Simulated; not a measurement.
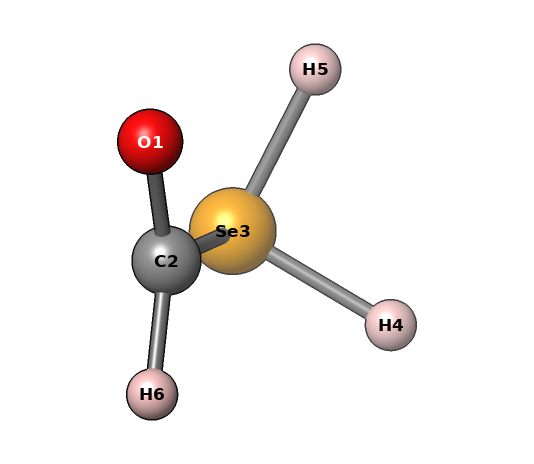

Se3 lies behind C2. The molecule seen a little off the C2–Se3 bond, C2 in front. Atoms fade into the background with distance from the viewer. The species has charge +1 and is a spin singlet. The geometry was computed by an optimisation with PBE0-D4/def2-TZVP. No frequency run is at hand to confirm it as a minimum.

### What is the torsion angle O1–C2–Se3–H4? The sign is positive where the front bond must turn clockwise to cover the back bond.

120°, anticlinal.

Run time: the PBE0-D4/def2-TZVP run behind this (6 atoms in its input) took 44 s (wall time) on 2 threads of Arm Neoverse V1. The host was shared with other jobs. The program was a development build.
